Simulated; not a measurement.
# As2Se: from a guess to a relaxed structure, part 3 of 4

Aim: relax a trial structure of As2Se and see where it ends.

DFT PBE, scalar-relativistic, plane waves, PAW. The steps go on from the part before.

## 4. Relaxation on the finer mesh

The end of the coarse run is made exact in the group found at a tolerance of 0.06 Å and reduced to its primitive cell.

input.yaml

```yaml
crystal:
  lattice:
    - [5.8206227563, 0.0, 0.0]
    - [0.0, 5.8206227563, 0.0]
    - [0.0, 0.0, 4.6497345874]
  atoms:
    - { symbol: As, position: [0.3431993917, 0.3431993917, 0.0] }
    - { symbol: As, position: [0.1568006083, 0.8431993917, 0.5] }
    - { symbol: As, position: [0.6568006083, 0.6568006083, 0.0] }
    - { symbol: As, position: [0.8431993917, 0.1568006083, 0.5] }
    - { symbol: Se, position: [0.0, 0.0, 0.0] }
    - { symbol: Se, position: [0.5, 0.5, 0.5] }
basis:
  ecutwfc: 420
kpoints:
  mp_grid: { grid: [6, 6, 8] }
hamiltonian:
  xc: pbe
scf:
  occupations: { method: gaussian, width: 0.1 }
output:
  forces: true
  stress: true
  eigenvalues: true
  write_density: true
  write_potential: true
  elf: true
  volumetric_format: npy
relax:
  adjacent_minimum: "off"
  f_tol: 0.01
  max_steps: 80
  cell: { stress_tol: 0.05 }
```

Started as:

```bash
$ dft run input.yaml --threads 1 --pin off --max-ram 2560MiB --backend cpu --events-out ev --progress --plain --runs-dir out
```

Log:

```text
Warning: RAYON_NUM_THREADS=1 ignored (pool sized by the plan → 1); use --threads N
Engine: dft, x86_64-unknown-linux-gnu
Pseudopotentials: kind: paw
Pseudopotential: As, paw, valence charge 15, recommended cutoff 420 eV (normal), As.paw
Pseudopotential: Se, paw, valence charge 16, recommended cutoff 420 eV (normal), Se.paw
Functional definition: PBE
  parameter kappa = 0.804
  parameter beta = 0.06672455060314922
  exchange = pbe_x(kappa = kappa, mu = beta*pi^2/3)
  correlation = pbe_c(beta = beta)
Crystal: 6 atoms, lattice volume = 157.531 Å³
Basis set: ecut = 420 eV, 3083 PW (Γ), exchange–correlation on 80×80×64 points (8 copies of the dense FFT grid, shifted against one another)
Bands: 56, of which v1, the nominal top of the filled ones, is band 46 counted from 1 (45 counted from 0)
Symmetry: 16 space group operations
Space group: P42/mnm (ITA 136), of the structure as read, at distance tolerance 5.4e-5 Å
k-points: 50 of 288
Non-local potential: As, projectors of the file, l = 0: 2, l = 1: 2, l = 2: 3, l = 3: 1
Non-local potential: Se, projectors of the file, l = 0: 2, l = 1: 2, l = 2: 3, l = 3: 1
PAW form: soft (Blöchl's): semilocal exchange-correlation on the pseudo side does not see the compensation charge
PAW one-centre angular grid: As, 590 points (default); XC on 64 Gauss nodes
PAW one-centre angular grid: Se, 590 points (default); XC on 64 Gauss nodes
Initial density: superposition of atomic densities (neutral atoms: chi_scale 0, normalization atom), corrected by the library's trained network
Initial wavefunctions: pseudopotential atomic-orbital guess
Functional: x = pbe(κ = 0.804, μ = 0.2195149727645171), c = pbe(β = 0.06672455060314922)
SCF iter   1: F=—  HF=-30358.769081 eV  |F-HF|=—  |Δ(HF+E_count)|=         —  Δρ=3.61e-3  dr2=2.18e-2  ethr=1.77e-3  ⟨swp⟩=5.7  Hψ=10013  notcnv=0  defer=19
preconditioner: auto → LDOS  [metal: Δε(μ)=0.027 eV  Ē_g=9.190 eV  σ=0.100 eV  W_gap=0.15  n_scr=38 (ndim 8)  ℏωp=16.7 eV  f_vac=0.070  D(μ)=6.20/eV (n_scr^D=46)  β→1.0]
SCF iter   2: F=—  HF=-30358.766555 eV  |F-HF|=—  |Δ(HF+E_count)|=   2.53e-3  Δρ=1.65e-3  dr2=5.41e-3  ethr=2.37e-5  ⟨swp⟩=2.2  Hψ=4822  notcnv=0  defer=73
SCF iter   3: F=—  HF=-30358.765437 eV  |F-HF|=—  |Δ(HF+E_count)|=   1.12e-3  Δρ=3.56e-4  dr2=3.61e-4  ethr=5.88e-6  ⟨swp⟩=2.0  Hψ=4476  notcnv=0  defer=73
SCF iter   4: F=—  HF=-30358.765462 eV  |F-HF|=—  |Δ(HF+E_count)|=   2.51e-5  Δρ=1.58e-4  dr2=6.81e-5  ethr=3.93e-7  ⟨swp⟩=2.0  Hψ=4474  notcnv=0  defer=73
SCF iter   5: F=—  HF=-30358.765399 eV  |F-HF|=—  |Δ(HF+E_count)|=   6.30e-5  Δρ=5.46e-5  dr2=4.98e-6  ethr=7.40e-8  ⟨swp⟩=2.0  Hψ=4479  notcnv=0  defer=73
SCF iter   6: F=—  HF=-30358.765399 eV  |F-HF|=—  |Δ(HF+E_count)|=   4.75e-7  Δρ=1.64e-5  dr2=4.69e-7  ethr=5.42e-9  ⟨swp⟩=2.0  Hψ=4471  notcnv=0  defer=73
SCF iter   7: F=-30358.765399 eV  HF=-30358.765399 eV  |F-HF|=5.56e-9  |Δ(HF+E_count)|=   3.23e-7  Δρ=4.17e-6  dr2=3.29e-8  ethr=1.09e-10  ⟨swp⟩=12.4  Hψ=19025  notcnv=0
SCF 1 converged in 7 iterations: F = -30358.765399 eV  dr2 = 3.29e-8
relax step   1: F+E_penalty+E_count = -30358.76539890 eV  Δ(F+E_penalty+E_count) = +0.000e0 eV  max|allowed force component| = 1.205e-1 eV/Å  Δτ_max = 0.0000 Å  P = +0.577 GPa  Ω = 157.531 Å³  (7 SCF iters, dr2 threshold 1.00e-7 eV, accepted)
Crystal: 6 atoms, lattice volume = 159.925 Å³
Basis set: ecut = 420 eV, 3123 PW (Γ), exchange–correlation on 80×80×64 points (8 copies of the dense FFT grid, shifted against one another)
Initial density: handed on by an earlier stage of this run
Initial wavefunctions: those handed on with the density
iter 1 solved again at ethr=9.80e-6 eV; its pass at ethr=3.10e-3 eV (dr2=9.02e-3 eV) is discarded
SCF iter   1: F=—  HF=-30358.846065 eV  |F-HF|=—  |Δ(HF+E_count)|=         —  Δρ=1.93e-3  dr2=9.03e-3  ethr=9.80e-6  ⟨swp⟩=2.0  Hψ=14400  notcnv=0
preconditioner: auto → LDOS  [metal: Δε(μ)=0.009 eV  Ē_g=9.134 eV  σ=0.100 eV  W_gap=0.05  n_scr=38 (ndim 8)  ℏωp=16.6 eV  f_vac=0.059  D(μ)=5.59/eV (n_scr^D=38)  β→1.0]
SCF iter   2: F=—  HF=-30358.844166 eV  |F-HF|=—  |Δ(HF+E_count)|=   1.90e-3  Δρ=1.05e-3  dr2=1.81e-3  ethr=9.80e-6  ⟨swp⟩=2.5  Hψ=4493  notcnv=0
SCF iter   3: F=—  HF=-30358.843966 eV  |F-HF|=—  |Δ(HF+E_count)|=   2.00e-4  Δρ=2.39e-4  dr2=1.64e-4  ethr=1.96e-6  ⟨swp⟩=2.5  Hψ=4342  notcnv=0
SCF iter   4: F=—  HF=-30358.843923 eV  |F-HF|=—  |Δ(HF+E_count)|=   4.29e-5  Δρ=6.03e-5  dr2=9.46e-6  ethr=1.78e-7  ⟨swp⟩=2.0  Hψ=3382  notcnv=0
SCF iter   5: F=—  HF=-30358.843925 eV  |F-HF|=—  |Δ(HF+E_count)|=   1.09e-6  Δρ=1.63e-5  dr2=9.69e-7  ethr=1.03e-8  ⟨swp⟩=2.0  Hψ=5084  notcnv=0
SCF iter   6: F=-30358.843924 eV  HF=-30358.843924 eV  |F-HF|=4.64e-9  |Δ(HF+E_count)|=   2.88e-7  Δρ=6.98e-6  dr2=5.86e-8  ethr=6.52e-10  ⟨swp⟩=9.6  Hψ=23204  notcnv=0
SCF 2 converged in 6 iterations: F = -30358.843924 eV  dr2 = 5.86e-8
relax step   2: F+E_penalty+E_count = -30358.84392430 eV  Δ(F+E_penalty+E_count) = -7.853e-2 eV  max|allowed force component| = 1.036e-1 eV/Å  Δτ_max = 0.0226 Å  P = -0.212 GPa  Ω = 159.925 Å³  energy of the carried Pulay correction = -2.272e-4 eV  (6 SCF iters, dr2 threshold 6.00e-7 eV, accepted)
Crystal: 6 atoms, lattice volume = 156.137 Å³
Basis set: ecut = 420 eV, 3053 PW (Γ), exchange–correlation on 80×80×64 points (8 copies of the dense FFT grid, shifted against one another)
iter 1 solved again at ethr=7.09e-5 eV; its pass at ethr=3.10e-3 eV (dr2=6.52e-2 eV) is discarded
SCF iter   1: F=—  HF=-30358.898177 eV  |F-HF|=—  |Δ(HF+E_count)|=         —  Δρ=5.12e-3  dr2=6.55e-2  ethr=7.09e-5  ⟨swp⟩=1.6  Hψ=14357  notcnv=0
preconditioner: auto → LDOS  [metal: Δε(μ)=0.015 eV  Ē_g=9.328 eV  σ=0.100 eV  W_gap=0.09  n_scr=38 (ndim 8)  ℏωp=16.8 eV  f_vac=0.044  D(μ)=4.53/eV (n_scr^D=30)  β→1.0]
SCF iter   2: F=—  HF=-30358.882568 eV  |F-HF|=—  |Δ(HF+E_count)|=   1.56e-2  Δρ=3.43e-3  dr2=2.36e-2  ethr=7.09e-5  ⟨swp⟩=2.4  Hψ=5131  notcnv=0
SCF iter   3: F=—  HF=-30358.877752 eV  |F-HF|=—  |Δ(HF+E_count)|=   4.82e-3  Δρ=7.06e-4  dr2=1.21e-3  ethr=2.57e-5  ⟨swp⟩=2.7  Hψ=4767  notcnv=0
SCF iter   4: F=—  HF=-30358.877624 eV  |F-HF|=—  |Δ(HF+E_count)|=   1.28e-4  Δρ=1.43e-4  dr2=4.62e-5  ethr=1.31e-6  ⟨swp⟩=2.0  Hψ=4143  notcnv=0
SCF iter   5: F=—  HF=-30358.877642 eV  |F-HF|=—  |Δ(HF+E_count)|=   1.79e-5  Δρ=2.15e-5  dr2=7.62e-7  ethr=5.02e-8  ⟨swp⟩=2.0  Hψ=5122  notcnv=0
SCF iter   6: F=-30358.877642 eV  HF=-30358.877642 eV  |F-HF|=1.72e-7  |Δ(HF+E_count)|=   4.80e-9  Δρ=9.83e-6  dr2=9.24e-8  ethr=6.52e-10  ⟨swp⟩=11.2  Hψ=26519  notcnv=0
SCF 3 converged in 6 iterations: F = -30358.877642 eV  dr2 = 9.24e-8
relax step   3: F+E_penalty+E_count = -30358.87764186 eV  Δ(F+E_penalty+E_count) = -3.372e-2 eV  max|allowed force component| = 2.745e-1 eV/Å  Δτ_max = 0.0470 Å  P = +1.734 GPa  Ω = 156.137 Å³  energy of the carried Pulay correction = +1.340e-4 eV  (6 SCF iters, dr2 threshold 6.00e-7 eV, accepted)
[... 12 lines left out ...]
relax step   4: F+E_penalty+E_count = -30358.87104912 eV  Δ(F+E_penalty+E_count) = +6.593e-3 eV  max|allowed force component| = 5.355e-1 eV/Å  Δτ_max = 0.0063 Å  P = +1.252 GPa  Ω = 156.049 Å³  energy of the carried Pulay correction = +1.425e-4 eV  (6 SCF iters, dr2 threshold 6.00e-7 eV, rejected (line search))
[... 14 lines left out ...]
relax step   5: F+E_penalty+E_count = -30358.93382702 eV  Δ(F+E_penalty+E_count) = -5.619e-2 eV  max|allowed force component| = 4.348e-2 eV/Å  Δτ_max = 0.0284 Å  P = -0.156 GPa  Ω = 158.043 Å³  energy of the carried Pulay correction = -4.885e-5 eV  (9 SCF iters, accepted)
[... 9 lines left out ...]
relax step   6: F+E_penalty+E_count = -30358.94185972 eV  Δ(F+E_penalty+E_count) = -8.033e-3 eV  max|allowed force component| = 8.764e-3 eV/Å  Δτ_max = 0.0005 Å  P = +0.042 GPa  Ω = 156.907 Å³  energy of the carried Pulay correction = +5.985e-5 eV  (4 SCF iters, dr2 threshold 6.00e-7 eV, accepted)
[... 8 lines left out ...]
relax step   7: F+E_penalty+E_count = -30358.94188954 eV  Δ(F+E_penalty+E_count) = -2.982e-5 eV  max|allowed force component| = 7.846e-4 eV/Å  Δτ_max = 0.0006 Å  P = +0.005 GPa  Ω = 156.997 Å³  energy of the carried Pulay correction = +5.119e-5 eV  (4 SCF iters, dr2 threshold 1.05e-8 eV, accepted)
Basis set: ecut = 420 eV, 3101 PW (Γ), exchange–correlation on 80×80×72 points (8 copies of the dense FFT grid, shifted against one another)
Initial wavefunctions: pseudopotential atomic-orbital guess (no wavefunctions were taken with the density)
iter 1 solved again at ethr=2.62e-8 eV; its pass at ethr=3.10e-3 eV (dr2=2.41e-5 eV) is discarded
SCF iter   1: F=—  HF=-30358.939485 eV  |F-HF|=—  |Δ(HF+E_count)|=         —  Δρ=5.05e-4  dr2=9.22e-6  ethr=2.62e-8  ⟨swp⟩=3.0  Hψ=17895  notcnv=0
SCF iter   2: F=—  HF=-30358.942539 eV  |F-HF|=—  |Δ(HF+E_count)|=   3.05e-3  Δρ=8.76e-6  dr2=2.05e-7  ethr=1.00e-8  ⟨swp⟩=3.0  Hψ=5254  notcnv=0
SCF iter   3: F=—  HF=-30358.942538 eV  |F-HF|=—  |Δ(HF+E_count)|=   1.21e-7  Δρ=5.57e-6  dr2=4.15e-8  ethr=2.23e-10  ⟨swp⟩=2.0  Hψ=5147  notcnv=0
SCF iter   4: F=—  HF=-30358.942538 eV  |F-HF|=—  |Δ(HF+E_count)|=   8.83e-8  Δρ=2.26e-6  dr2=6.59e-9  ethr=4.51e-11  ⟨swp⟩=2.0  Hψ=5118  notcnv=0
SCF iter   5: F=—  HF=-30358.942538 eV  |F-HF|=—  |Δ(HF+E_count)|=   9.29e-9  Δρ=5.95e-7  dr2=5.99e-10  ethr=7.16e-12  ⟨swp⟩=2.0  Hψ=5118  notcnv=0
SCF iter   6: F=—  HF=-30358.942538 eV  |F-HF|=—  |Δ(HF+E_count)|=  7.39e-10  Δρ=1.65e-7  dr2=6.64e-11  ethr=1.00e-12  ⟨swp⟩=6.2  Hψ=14293  notcnv=0
SCF iter   7: F=-30358.942538 eV  HF=-30358.942538 eV  |F-HF|=7.28e-12  |Δ(HF+E_count)|=  4.73e-11  Δρ=3.25e-8  dr2=1.21e-12  ethr=1.00e-12  ⟨swp⟩=5.1  Hψ=12350  notcnv=0
SCF 8 converged in 7 iterations: F = -30358.942538 eV  dr2 = 1.21e-12
relax step   8: F+E_penalty+E_count = -30358.94253839 eV  Δ(F+E_penalty+E_count) = -6.488e-4 eV  max|allowed force component| = 1.032e-3 eV/Å  Δτ_max = 0.0000 Å  P = +0.014 GPa  Ω = 156.997 Å³  stress off target by 4.82e-2 GPa  SCF on the basis re-selected at this cell (its energy is not comparable with the rows above)  (7 SCF iters)
basis re-selected at this cell: Δ(F+E_penalty+E_count) = -6.488e-4 eV, ΔP = +0.009 GPa vs the last step (what re-selecting the basis moved, of the pressure what is left beyond the Pulay correction that the steps carried, after the strain that the cell walked since its last selection, with what the two solves' SCF thresholds leave and, on support functions, any second-order correction that the steps lacked; it is no measure of the basis error at this ecutwfc). The dense FFT grid was sized anew with the basis: this SCF ran on 40×40×36 points, the steps before it on 40×40×32, so part of this shift can come from that change (see relax.cell in the input reference). This SCF's stress stands 4.82e-2 GPa from its target on what of the cell is left free (relax.cell.stress_tol is 5.00e-2 GPa) and its largest allowed force component is 1.03e-3 eV/Å (relax.f_tol is 1.00e-2 eV/Å): within both
SCF converged after 7 iterations
Free energy (F): -30358.942538 eV
Harris-Foulkes:  -30358.942538 eV  (|F-HF|=7.28e-12)
Internal energy: -30358.929227 eV  (E = F + TS)
E sigma→0 (E₀):  -30358.935883 eV
Entropy (-TS):   -0.013312 eV (-2.219 meV/atom)
Fermi energy:    7.728205 eV
--- Per-component energies (eV) ---
  E_band       = -1896.623661
  E_kinetic    = 638.486456
  E_local      = -12802.346684  (includes V_loc(G=0)·N_el)
  E_nonlocal   = -3872.272007
  E_hartree    = 6638.655160
  E_xc         = -520.490785
  E_vxc        = -506.507567  (∫ρ·V_xc dr)
  E_paw        = -11161.064765  (= ΣΔE_a)
  E_vpaw       = 1368.706985  (= ΣTr[D̂ρ^β])
  E_aug_tail   = -0.001172  (compensation charges beyond the density's cutoff)
  E_ewald      = -9279.895430
  E_smearing   = -0.013312  (= −TS)
  E_closure    = 0.000000  (closes the sum)
  Σ components = -30358.942538   (vs F -30358.942538, Δ=0.00e0)
--- Forces (eV/Å), atoms counted from 1 ---
  atom   1  As     0.00103187     0.00103187     0.00000000
  atom   2  As    -0.00103187     0.00103187     0.00000000
  atom   3  As    -0.00103187    -0.00103187     0.00000000
  atom   4  As     0.00103187    -0.00103187     0.00000000
  atom   5  Se     0.00000000     0.00000000     0.00000000
  atom   6  Se     0.00000000     0.00000000     0.00000000
  max |Σ_I F_I| component: 8.67e-19 eV/Å
--- Stress (GPa, compression-positive) ---
       -0.002459       0.000000       0.000000
        0.000000      -0.002459       0.000000
        0.000000       0.000000       0.048170
  P = ⅓ Tr σ = 0.0144 GPa (0.144 kbar)
--- Band table (eV; the first three rows and the last of 50) ---
  k-point 0: bands = ["-40.8981", "-40.8981", "-40.8958", "-40.8958", "-40.8368", "-40.8368", "-40.8256", "-40.8256", "-40.8107", "-40.8106", "-28.3788", "-28.3777", "-28.3401", "-28.3380", "-28.2883", "-28.2883", "-28.2880", "-28.2880", "-28.2690", "-28.2690", "-28.2646", "-28.2630", "-28.2625", "-28.2625", "-28.2550", "-28.2549", "-28.2136", "-28.2132", "-28.1945", "-28.1945", "-7.2822", "-6.0870", "-3.4822", "-2.2221", "-1.7838", "-1.7838", "1.5035", "2.8204", "4.2135", "4.2135", "4.8126", "5.2451", "5.7179", "5.8437", "5.8437", "7.3464", "7.3464", "7.5158", "7.5158", "8.7675", "10.9779", "11.4722", "12.9168", "13.5373", "14.3760", "14.4346"]
  k-point 1: bands = ["-40.8981", "-40.8981", "-40.8958", "-40.8958", "-40.8368", "-40.8368", "-40.8256", "-40.8256", "-40.8107", "-40.8106", "-28.3788", "-28.3778", "-28.3400", "-28.3381", "-28.2883", "-28.2883", "-28.2880", "-28.2880", "-28.2690", "-28.2690", "-28.2645", "-28.2630", "-28.2625", "-28.2625", "-28.2550", "-28.2549", "-28.2135", "-28.2133", "-28.1945", "-28.1945", "-7.2079", "-6.0353", "-3.7174", "-2.4884", "-1.7605", "-1.7605", "1.8933", "3.1962", "4.2626", "4.2626", "4.8821", "5.2771", "5.3423", "5.3423", "5.7940", "7.3284", "7.3284", "8.0372", "8.0372", "8.5636", "10.3898", "10.9943", "13.2095", "13.7666", "14.4815", "14.4815"]
  k-point 2: bands = ["-40.8981", "-40.8981", "-40.8958", "-40.8958", "-40.8368", "-40.8368", "-40.8256", "-40.8256", "-40.8107", "-40.8106", "-28.3786", "-28.3779", "-28.3398", "-28.3383", "-28.2883", "-28.2883", "-28.2879", "-28.2879", "-28.2691", "-28.2691", "-28.2644", "-28.2632", "-28.2625", "-28.2625", "-28.2549", "-28.2549", "-28.2135", "-28.2133", "-28.1945", "-28.1945", "-6.9897", "-5.9193", "-4.2009", "-3.0920", "-1.7020", "-1.7020", "2.8440", "4.0016", "4.3011", "4.3011", "4.7749", "4.7749", "5.1945", "5.3854", "6.0200", "6.8975", "6.8975", "8.0641", "9.2135", "9.2135", "9.2380", "10.0555", "13.1437", "13.4637", "14.4855", "14.4855"]
  k-point 49: bands = ["-40.8981", "-40.8981", "-40.8958", "-40.8958", "-40.8369", "-40.8369", "-40.8256", "-40.8256", "-40.8107", "-40.8107", "-28.3782", "-28.3782", "-28.3390", "-28.3390", "-28.2883", "-28.2883", "-28.2879", "-28.2879", "-28.2692", "-28.2692", "-28.2637", "-28.2637", "-28.2625", "-28.2625", "-28.2546", "-28.2546", "-28.2133", "-28.2133", "-28.1946", "-28.1946", "-6.0679", "-6.0679", "-4.4193", "-4.4193", "-1.8903", "-1.8903", "2.9682", "2.9682", "4.7855", "4.7855", "5.2057", "5.2057", "6.6804", "6.6804", "6.7488", "6.7488", "7.5035", "7.5035", "8.8680", "8.8680", "10.4566", "10.4566", "13.5474", "13.5474", "14.0661", "14.0661"]
--- Relaxed structure (7 steps of the walk, 6 accepted, 1 SCFs on fresh bases) ---
  F+E_penalty+E_count = -30358.94253839 eV   max|allowed force component| = 1.032e-3 eV/Å   (the final SCF, on the basis selected at the relaxed cell)
  cell:  # Å, volume = 156.9973 Å³
    - [5.57408726238753, -3.321040955524487e-33, 0.0]
    - [-1.6605204777622435e-33, 5.57408726238753, 0.0]
    - [0.0, 0.0, 5.052945866443995]
  atoms:
    - { symbol: As, position: [0.3481938964998699, 0.3481938964998699, 0.0] }
    - { symbol: As, position: [0.15180610350013007, 0.8481938964998698, 0.5] }
    - { symbol: As, position: [0.6518061035001299, 0.6518061035001299, 0.0] }
    - { symbol: As, position: [0.8481938964998698, 0.15180610350013007, 0.5] }
    - { symbol: Se, position: [-1.5522425146468388e-21, 1.544108500087764e-34, 0.0] }
    - { symbol: Se, position: [0.5, 0.5, 0.5] }
```

Run time: 8.9 min. Hardware: 1 thread of Intel Xeon at 2.50GHz (Skylake/Cascade Lake), shared host; peak memory 0.66 GiB.

The steps of the relaxation:

```csv
step,E - E(step 1) (eV/cell),largest force component (eV/Å),pressure (GPa),volume (Å³)
1,0.0000,0.1205,0.58,157.53
2,-0.0785,0.1036,-0.21,159.92
3,-0.1122,0.2745,1.73,156.14
4,-0.1057,0.5355,1.25,156.05
5,-0.1684,0.0435,-0.16,158.04
6,-0.1765,0.0088,0.04,156.91
7,-0.1765,0.0008,0.01,157.00
8,-0.1771,0.0010,0.01,157.00
```

Step 1 is the start. Step 8 repeats the geometry before it on a plane-wave basis chosen anew for that cell, so its energy need not be comparable with the rows above. Step 4 was tried and not accepted.

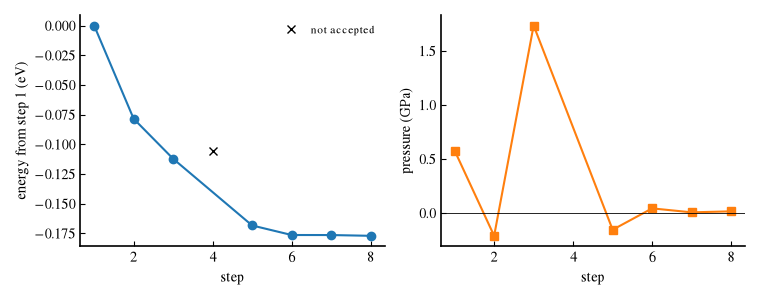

Energy and pressure along the relaxation.

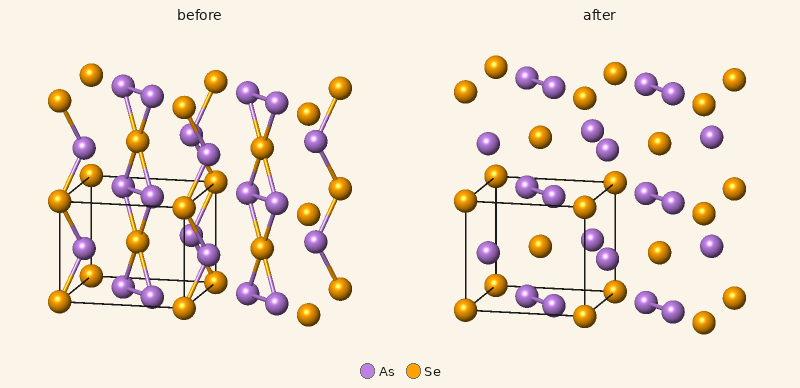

The structure before (left) and after (right) the relaxation, drawn at the same scale.

|  | before | after | change |
| --- | --- | --- | --- |
| a (Å) | 5.821 | 5.574 | -4.2 % |
| b (Å) | 5.821 | 5.574 | -4.2 % |
| c (Å) | 4.650 | 5.053 | +8.7 % |
| volume (Å³/atom) | 26.26 | 26.17 | -0.3 % |
| shortest distance (Å) | 2.581 | 2.393 | -7.3 % |
| space group (0.01 Å) | P4_2/mnm | P4_2/mnm | same |

The run keeps the 16 symmetry operations of the start, so it could not have lowered the symmetry.

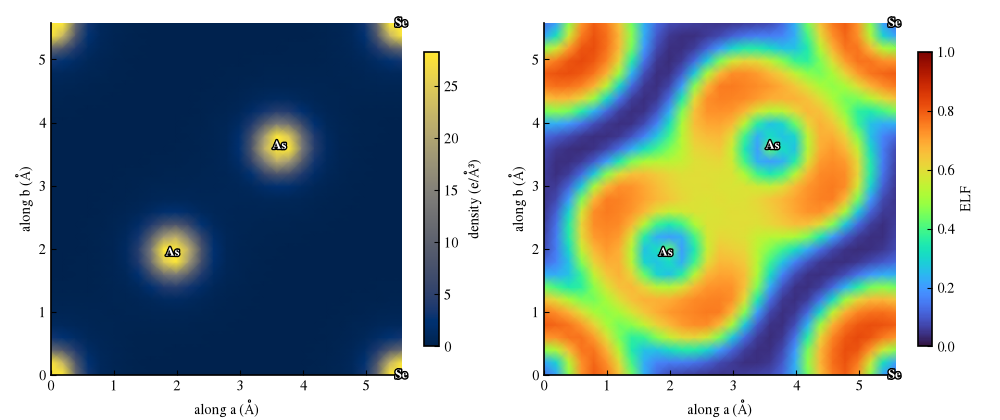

Density (left) and ELF (right) in a lattice plane of the grid's cell (edges 5.57 and 5.57 Å, at 0.000 of the third edge), which holds As and Se. Only atoms in the plane are labelled; the density scale stops at 28.28 e/Å³. Both are smooth fields of the valence electrons: close to the nuclei they are not physical.

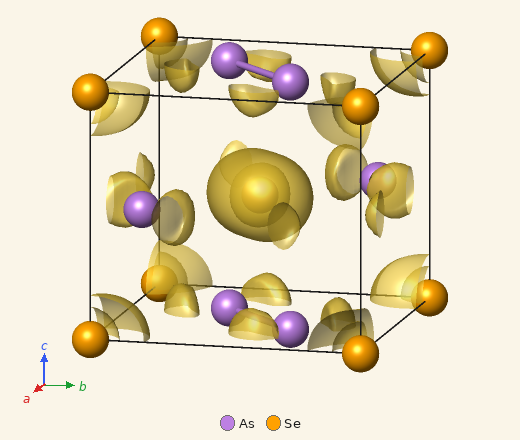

Surface of ELF = 0.71, drawn in one cell.

Maxima of ELF outside the ion cores: 0.83 beside Se, off the lines to its neighbours, 0.8 Å from Se; 0.77 in the shell around Se, 0.8 Å from Se; 0.76 beside As, off the lines to its neighbours, 1.1 Å from As.

(Part 3 of 4 ends here.)
